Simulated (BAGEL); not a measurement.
**C3H6O2 (ethyl formate) in BAGEL**

Aim: energy and gradient of C3H6O2 (ethyl formate).

Program for the calculation: BAGEL 1.2.2.

1 further run of the same task is left out (set aside as unsound or not needed).

## Step 1: The molecule

C3H6O2 has 11 atoms, charge 0, and is taken as a singlet. SMILES: `CCOC=O`. The coordinates come from a PBE0-D4/def2-TZVP relaxation. This is one conformer, not always the lowest.

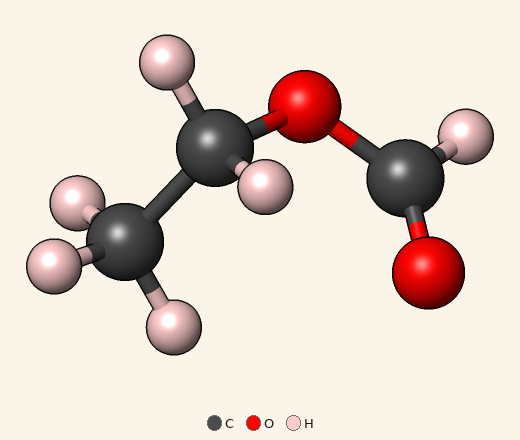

The structure, seen from a chosen angle (carbon dark grey, oxygen red, hydrogen pink).

## Step 2: The input as written

The input, calc.json:

```json
{ "bagel": [

{
  "title": "molecule",
  "basis": "sto-3g",
  "df_basis": "svp-jkfit",
  "angstrom": false,
  "geometry": [
    { "atom": "C", "xyz": [    -0.56597297,    -0.99191724,     2.32889848 ] },
    { "atom": "C", "xyz": [     0.30386796,     1.25496712,     0.80540127 ] },
    { "atom": "O", "xyz": [    -0.92728861,     1.34454014,    -1.61571584 ] },
    { "atom": "C", "xyz": [     0.10828131,    -0.02796795,    -3.44704942 ] },
    { "atom": "O", "xyz": [     1.96210264,    -1.31184788,    -3.27489537 ] },
    { "atom": "H", "xyz": [     0.29593111,    -0.93465854,     4.20388474 ] },
    { "atom": "H", "xyz": [    -0.00888171,    -2.75503172,     1.41842843 ] },
    { "atom": "H", "xyz": [    -2.61594787,    -0.97377587,     2.55925609 ] },
    { "atom": "H", "xyz": [     2.34420526,     1.21377109,     0.51022605 ] },
    { "atom": "H", "xyz": [    -0.21675159,     3.03036481,     1.71171392 ] },
    { "atom": "H", "xyz": [    -1.00949170,     0.20238967,    -5.18465260 ] }
  ]
},

{
  "title": "hf"
},

{
  "title": "force",
  "target": 1,
  "method": [
    {
      "title": "casscf",
      "nstate": 2,
      "nact": 2,
      "nclosed": 19,
      "active": [20, 21],
      "maxiter": 3,
      "natocc": true
    }
  ]
}

]}
```

Started as:

```sh
$ BAGEL_NUM_THREADS=1 BAGEL calc.json > calc.out
```

The log of the run:

```text
* using 1 threads per process

  ===============================================================
  ===============================================================

  *** Geometry ***

  { "atom" : "C", "xyz" : [     -0.565973,     -0.991917,      2.328898 ] },
  { "atom" : "C", "xyz" : [      0.303868,      1.254967,      0.805401 ] },
  { "atom" : "O", "xyz" : [     -0.927289,      1.344540,     -1.615716 ] },
  { "atom" : "C", "xyz" : [      0.108281,     -0.027968,     -3.447049 ] },
  { "atom" : "O", "xyz" : [      1.962103,     -1.311848,     -3.274895 ] },
  { "atom" : "H", "xyz" : [      0.295931,     -0.934659,      4.203885 ] },
  { "atom" : "H", "xyz" : [     -0.008882,     -2.755032,      1.418428 ] },
  { "atom" : "H", "xyz" : [     -2.615948,     -0.973776,      2.559256 ] },
  { "atom" : "H", "xyz" : [      2.344205,      1.213771,      0.510226 ] },
  { "atom" : "H", "xyz" : [     -0.216752,      3.030365,      1.711714 ] },
  { "atom" : "H", "xyz" : [     -1.009492,      0.202390,     -5.184653 ] },

  Number of auxiliary basis functions:      487

  Since a DF basis is specified, we compute 2- and 3-index integrals:
    o Being stored without compression. Storage requirement is 0.004 GB

  Number of basis functions:       31
  Number of electrons      :       40

    * METHOD: MOLECULE                             0.19

  *** RHF ***

  === Nuclear Repulsion ===
   181.4037579717

      * DIIS with orbital gradients will be used.

  === RHF iteration (sto-3g) ===
      0       -263.21692989          0.02339045           0.02
      1       -263.33288097          0.01371743           0.02
      2       -263.37478118          0.00214262           0.02
      3       -263.37672856          0.00085861           0.02
      4       -263.37722369          0.00027813           0.02
      5       -263.37729890          0.00005643           0.02
      6       -263.37730136          0.00001136           0.02
      7       -263.37730144          0.00000345           0.02
      8       -263.37730144          0.00000060           0.02
      9       -263.37730144          0.00000029           0.02
     10       -263.37730144          0.00000016           0.02
     11       -263.37730144          0.00000007           0.02
     12       -263.37730144          0.00000002           0.02
     13       -263.37730144          0.00000001           0.02
    * SCF iteration converged.

    * Permanent dipole moment:
           (    0.234228,    -0.227853,    -0.355477) a.u.

    * METHOD: HF                                   0.37

  The gradients will be computed analytically.
  ---------------------------
      CASSCF calculation
  ---------------------------

    ==== Active orbitals : =====
         Orbital 20
         Orbital 21
    ============================

    * nstate   :      2
    * nclosed  :     19
    * nact     :      2
    * nvirt    :     10
  === CASSCF iteration (sto-3g) ===

    * Using the second-order algorithm

      0  0      -263.39129519     2.13e-02      0.01
      0  1      -262.92935029     0.00e+00      0.01

      1  0      -263.37758623     5.56e-03      0.11
      1  1      -262.98417623     0.00e+00      0.11

      2  0      -263.36936749     4.62e-03      0.10
      2  1      -263.03247449     0.00e+00      0.10

  ERROR: EXCEPTION RAISED:  Max iteration reached during the second-order optimization.
```

It took 1 s on 1 thread of Arm Neoverse V1, shared host.

## Step 3: Diagnosis

The iterations ended before the threshold was met.

The telling line is `ERROR: EXCEPTION RAISED:  Max iteration reached during the second-order optimization.`. The fault: the iteration cap is too low for convergence. To mend it: iteration cap at its default in place of 3.
